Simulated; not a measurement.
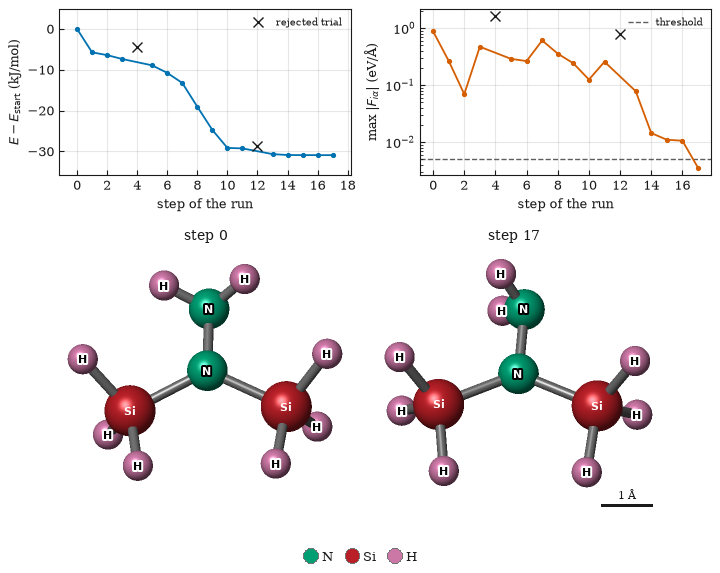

First and last geometry of a relaxation of Si2N2H8, with the history of the run. A ball-and-stick model, seen at a tilt.

The start comes from GFN2-xTB.

The calculation used RKS PBE0-D4/def2-TZVP. (force threshold 0.005 eV/Å; at most 150 steps)

### Read the history and describe the run.

It converged. The atom that moves furthest after the best rigid fit is an H atom (1.29 Å). Largest moves by element: H 1.29 Å, Si 0.19 Å, N 0.15 Å. Some distances before and after: H–Si 1.457 → 1.483 Å, N–N 1.451 → 1.433 Å, N–Si 1.739 → 1.730 Å. Bond angles that change, for instance: N–Si–H 104.8° → 111.2°, N–Si–H 104.6° → 110.2°, Si–N–Si 127.6° → 132.2°. Among other motions, groups turn about N–N by about 85°. After 15 accepted moves (17 points after the start) the energy has fallen by 30.9 kJ/mol. Largest force component: 0.88 eV/Å at the start, 0.0036 eV/Å at the end. The line search rejected the trial steps at points 4, 12 of the run, counted from 0.

A run of the PBE0-D4/def2-TZVP relaxation behind this (12 atoms in its input) took 34 s on 4 threads of Intel Xeon Platinum 8581C. The command was `dft run in.yaml --threads 4 --pin off --events-out ev --progress --plain --max-ram 10444MiB`. The host was shared, so the time is rough. The program was a development build.
